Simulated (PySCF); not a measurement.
# C₇H₅FO₂: a tour of settings, part 2 of 2

PySCF 2.14.0. Atoms count from 0.

## Step 6: J couplings: PBE0/def2-SVP in acetone

What the job is given:

```
{"job": {"kind": "j", "xc": "PBE0", "basis": "def2-SVP", "solvent": "acetone", "scf": {"conv": 1e-07}}, "charge": 0, "multiplicity": 1}
O      2.717790     1.578479     0.489089
C      2.851580     0.554068    -0.107856
O      1.928054    -0.328420    -0.462926
C      0.571439    -0.188313    -0.197530
C     -0.056119     1.011981     0.105835
C     -1.425271     1.025240     0.320655
C     -2.175548    -0.132959     0.233123
C     -1.524990    -1.314678    -0.076636
F     -2.237096    -2.452878    -0.171337
C     -0.163110    -1.365826    -0.294685
H      3.824202     0.167372    -0.460825
H      0.511866     1.923741     0.180799
H     -1.911880     1.958332     0.557661
H     -3.240727    -0.132691     0.398639
H      0.325395    -2.295457    -0.535919
```

With the program's defaults for keys left out, this is: PBE0/def2-SVP indirect spin-spin coupling, non-relativistic, IEF-PCM acetone.

The program printed:

```text
final grid: 139336 points
cycle   1  E = -518.9298610463  dE =  1.996e+00  |g| = 9.242e-01  |ddm| = 5.011e+00
cycle   2  E = -518.6516141660  dE =  2.782e-01  |g| = 1.517e+00  |ddm| = 1.882e+00
cycle   3  E = -519.0848374385  dE = -4.332e-01  |g| = 2.293e-01  |ddm| = 1.264e+00
cycle   4  E = -519.0941117474  dE = -9.274e-03  |g| = 7.200e-02  |ddm| = 2.206e-01
cycle   5  E = -519.0949882395  dE = -8.765e-04  |g| = 1.849e-02  |ddm| = 5.927e-02
cycle   6  E = -519.0950627436  dE = -7.450e-05  |g| = 4.757e-03  |ddm| = 2.079e-02
cycle   7  E = -519.0950676604  dE = -4.917e-06  |g| = 1.398e-03  |ddm| = 5.300e-03
cycle   8  E = -519.0950680838  dE = -4.234e-07  |g| = 3.796e-04  |ddm| = 1.701e-03
cycle   9  E = -519.0950681116  dE = -2.781e-08  |g| = 1.808e-04  |ddm| = 5.071e-04
converged SCF energy = -519.0950681116

Indirect spin-spin couplings (Hz)
  i      j    bonds     total        FC       PSO       DSO        SD
  0 O    8 F    6      0.582     0.139     0.154     0.099     0.189
  0 O   10 H    2    -10.501   -12.026     1.127     0.398         -
  0 O   11 H    5      0.822     0.637     0.515    -0.331         -
  0 O   12 H    6     -0.166    -0.183    -0.023     0.040         -
  0 O   14 H    5      0.176     0.084    -0.066     0.158         -
  1 C   10 H    1    299.541   298.940    -0.671     1.272         -
  1 C   11 H    4     -0.527    -0.325    -0.337     0.135         -
  1 C   13 H    6     -0.279    -0.173     0.152    -0.258         -
  1 C   14 H    4     -0.537    -0.483     0.177    -0.231         -
  2 O    8 F    4     -2.962    -2.524    -0.565     0.097     0.031
  2 O   10 H    2    -49.625   -50.246     0.567     0.055         -
  2 O   11 H    3     -0.885    -1.060     0.182    -0.007         -
  2 O   12 H    4     -0.674    -0.740    -0.104     0.171         -
  2 O   13 H    5      0.243     0.174    -0.100     0.169         -
  2 O   14 H    3     -4.487    -4.552     0.204    -0.139         -
  3 C    8 F    3     14.919    17.366     0.242    -0.247    -2.442
  3 C   10 H    3      9.806    10.143     0.188    -0.525         -
  3 C   11 H    2     -6.557    -5.494    -0.984    -0.079         -
  3 C   12 H    3     13.791    13.993     0.192    -0.393         -
  3 C   13 H    4     -3.293    -3.222     0.276    -0.346         -
  3 C   14 H    2     -8.914    -7.823    -0.972    -0.119         -
  4 C    8 F    4     13.448     8.985    -0.289    -0.278     5.030
  4 C   11 H    1    233.552   232.553    -0.128     1.128         -
  4 C   12 H    2     -1.916    -0.715    -0.941    -0.259         -
  4 C   13 H    3      9.108     9.381     0.186    -0.459         -
  4 C   14 H    3      5.387     5.611     0.236    -0.461         -
  5 C    8 F    3     10.543    12.023     0.746    -0.328    -1.897
  5 C   10 H    5      0.848     0.958     0.196    -0.307         -
  5 C   11 H    2     -4.578    -3.424    -0.912    -0.242         -
  5 C   12 H    1    232.192   231.439    -0.172     0.925         -
  5 C   13 H    2     -4.552    -3.309    -0.921    -0.322         -
  5 C   14 H    4     -1.346    -1.230     0.303    -0.420         -
  6 C    8 F    2     61.765    72.038   -13.847    -0.100     3.674
  6 C   10 H    6     -0.387    -0.293     0.165    -0.258         -
  6 C   11 H    3      9.601     9.855     0.185    -0.439         -
  6 C   12 H    2     -2.713    -1.513    -0.911    -0.289         -
  6 C   13 H    1    232.009   231.003    -0.010     1.017         -
  6 C   14 H    3      5.214     5.397     0.304    -0.487         -
  7 C    8 F    1   -417.824  -418.548    -3.979     1.025     3.678
  7 C   10 H    5      0.817     0.883     0.157    -0.223         -
  7 C   11 H    4     -3.414    -3.351     0.259    -0.322         -
  7 C   12 H    3     14.082    14.274     0.213    -0.405         -
  7 C   13 H    2     -7.680    -6.578    -0.944    -0.159         -
  7 C   14 H    2     -9.153    -8.034    -0.979    -0.141         -
  8 F    9 C    2     68.986    78.914   -13.877    -0.065     4.013
  8 F   10 H    6      0.694     0.851     0.536    -0.713     0.021
  8 F   11 H    5     -3.631    -2.710     0.530    -1.334    -0.117
  8 F   12 H    4      7.974     8.403     1.094    -1.361    -0.162
  8 F   13 H    3     11.149    14.201    -2.327    -0.043    -0.683
  8 F   14 H    3     13.196    16.273    -2.446     0.046    -0.677
  9 C   11 H    3      6.766     6.981     0.226    -0.441         -
  9 C   12 H    4     -3.318    -3.121     0.212    -0.409         -
  9 C   13 H    3      5.159     5.342     0.300    -0.484         -
  9 C   14 H    1    229.309   228.194    -0.022     1.138         -
 10 H   12 H    6     -0.418    -0.045     0.744    -1.118         -
 10 H   13 H    7     -0.268     0.078     0.680    -1.027         -
 10 H   14 H    5      0.153     0.309     0.408    -0.564         -
 11 H   12 H    3      6.247     6.326     0.008    -0.088         -
 11 H   13 H    4     -0.299     0.275     1.118    -1.693         -
 11 H   14 H    4      0.935     1.578     1.230    -1.873         -
 12 H   13 H    3      5.951     6.150     0.167    -0.366         -
 13 H   14 H    4      1.108     1.779     1.279    -1.950         -
```

Run time: 23 s. Hardware: 1 thread of Intel Xeon Platinum 8375C at 2.90GHz, shared host; peak memory 0.97 GiB.

The basis is not made for couplings: without tight functions at the nuclei these values are rough.

Beyond four bonds or across contacts, the largest of 1 Hz or more: F8–H11 -3.6 Hz.

A choice of the couplings up to four bonds, sorted by the number of bonds; isotopes 13C, 19F, 1H, 17O:

```
   pair  bonds  J (Hz)  Fermi contact (Hz)  dihedral (°)
  C7–F8      1  -417.8              -418.5             –
 C1–H10      1   299.5               298.9             –
 C4–H11      1   233.6               232.6             –
 C5–H12      1   232.2               231.4             –
 C6–H13      1   232.0               231.0             –
 C9–H14      1   229.3               228.2             –
  F8–C9      2    69.0                78.9             –
  C6–F8      2    61.8                72.0             –
 O2–H10      2   -49.6               -50.2             –
 O0–H10      2   -10.5               -12.0             –
 C7–H14      2    -9.2                -8.0             –
 C3–H14      2    -8.9                -7.8             –
 C7–H13      2    -7.7                -6.6             –
 C3–H11      2    -6.6                -5.5             –
 C5–H11      2    -4.6                -3.4             –
  C3–F8      3    14.9                17.4           180
 C7–H12      3    14.1                14.3           180
 C3–H12      3    13.8                14.0           180
 F8–H14      3    13.2                16.3             0
 F8–H13      3    11.1                14.2             0
  C5–F8      3    10.5                12.0          -180
 C3–H10      3     9.8                10.1          -180
 C6–H11      3     9.6                 9.9          -180
 C4–H13      3     9.1                 9.4           180
  C4–F8      4    13.4                 9.0             –
 F8–H12      4     8.0                 8.4             –
 C7–H11      4    -3.4                -3.4             –
 C9–H12      4    -3.3                -3.1             –
 C3–H13      4    -3.3                -3.2             –
  O2–F8      4    -3.0                -2.5             –
 C5–H14      4    -1.3                -1.2             –
H13–H14      4     1.1                 1.8             –
```

The spin-dipole term was solved for some atoms only; pairs without it lack that part.

The response was solved for the nuclei of F, H alone, so couplings that need other nuclei can be missing.

Quadrupole couplings from the field gradients of the same density:

```
atom  isotope  eQq/h (MHz)     η
  O2      17O       -9.545  0.14
  O0      17O        9.389  0.18
```

Joined with the shifts from before (PBE0/pcSseg-1, scaled to CDCl3), the couplings predict the line list below for 600 MHz.

1H NMR δ 8.32 (dd, J = 6.2, 3.6 Hz, 1H), 7.97 (s, 1H), 7.36 (dt, J = 8.0, 6.1 Hz, 1H), 6.94 (ddd, J = 11.1, 6.0, 1.1 Hz, 1H), 6.82 (dd, J = 13.2, 1.1 Hz, 1H).

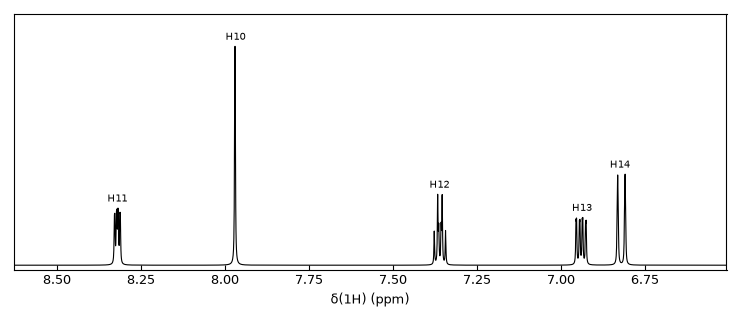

Simulated proton spectrum at 600 MHz, by exact diagonalisation of each spin system; lines 1.2 Hz wide, exchangeable protons uncoupled.

## Step 7: Comparing the runs: NMR shifts

Shifts (ppm) of some atoms, chosen among heavy atoms and hydrogens apart, with basis size and wall time:

```
                run     C7     C1     C3   H10   H14     O0     O2  functions  time
      PBE0/pcSseg-1  172.9  162.7  159.5  8.34  7.13  454.1  247.1        195  29 s
CAM-B3LYP/6-31++G**  163.5  153.8  151.6  8.56  7.19  401.3  215.2        210  35 s
```

## Step 8: Outcome

The summary covers parts 1 to 2.

| quantity | value |
| --- | --- |
| 13C shifts against TMS (PBE0/pcSseg-1) | 172.9, 162.7, 159.5, 136.2, 121.8, 119.0, 113.1 ppm |
| 1H shifts against TMS (PBE0/pcSseg-1) | 8.71, 8.34, 7.70, 7.25, 7.13 ppm |
| 17O shifts against H2O (PBE0/pcSseg-1) | 454.1, 247.1 ppm |
| 19F shifts against CFCl3 (PBE0/pcSseg-1) | -113.2 ppm |
| lowest singlet (PBE0/def2-SVPD) | 5.29 eV (234 nm), f = 0.021 |
| brightest single state of those computed | state 5, 6.58 eV, f = 0.241 |
| lowest triplet | 4.05 eV |
| largest coupling of the table (PBE0/def2-SVP) | 1J(C,F) C7–F8, -417.8 Hz |
| range of the shift of O0 | 401.3 to 454.1 ppm |
| property runs in this session | 5, of which 1 failed and 0 gave unsound results |

In words: Single values in the summary come from the first sound run of each kind (PBE0/pcSseg-1; PBE0/def2-SVPD; PBE0/def2-SVP), which need not be the best level. At PBE0/pcSseg-1: The largest span, 712 ppm, is at O0, where the paramagnetic term is -521 ppm. NICS(1)zz of -27 ppm above the planar ring from C3 marks a diatropic (aromatic) ring current. The first singlet state (HOMO→LUMO 0.45, HOMO−1→LUMO 0.21) lies at 5.29 eV and is weak; of the 6 states computed, the strongest absorption comes from state 5 at 6.58 eV. The lowest triplet lies 1.24 eV below the lowest singlet (triplets in Tamm-Dancoff, singlets in full TDDFT). Of the pairs tabulated at PBE0/def2-SVP, C7–F8 couples most strongly (-417.8 Hz; Fermi contact -418.5 Hz). Couplings across rotatable bonds belong to this one conformer; where others are populated, the observed values are averages. In ppm, O0 moves most: its shift spreads over 52.8 ppm, from 401.3 (CAM-B3LYP/6-31++G**) to 454.1 (PBE0/pcSseg-1). Couplings from bases without tight functions are rough.
